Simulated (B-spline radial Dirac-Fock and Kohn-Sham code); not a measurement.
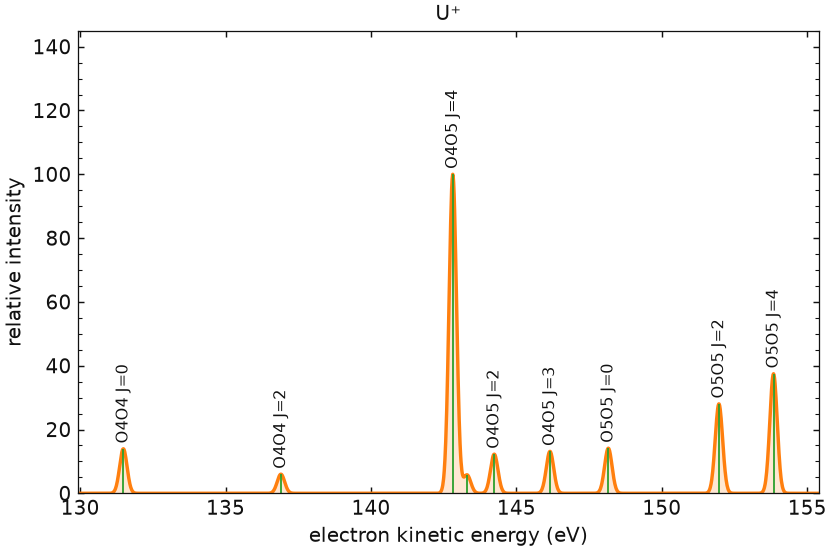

The Auger multiplet of an N7 hole with both final holes in O45, lines labelled by the leading pair of holes and J, broadened by 0.30 eV full width. Kinetic energies count from the vacuum level; very weak lines are left out. Lines are named by their largest jj component, which in light atoms can differ from the customary names. Species: the ion U⁺, configuration [Rn] 5f3 7s2. Method: Dirac–Fock ΔSCF energies in intermediate coupling of the two holes, Coulomb rates, valence shells as spectators (computed with a B-spline radial atomic code).

The strongest line is N7-O4O5 J=4 at 142.8 eV (43 % of the multiplet), followed by N7-O5O5 J=4 at 153.8 eV (16 %), N7-O5O5 J=2 at 152.0 eV (12 %), N7-O5O5 J=0 at 148.2 eV (6.1 %). The lines shown span 131.5 eV to 153.8 eV.
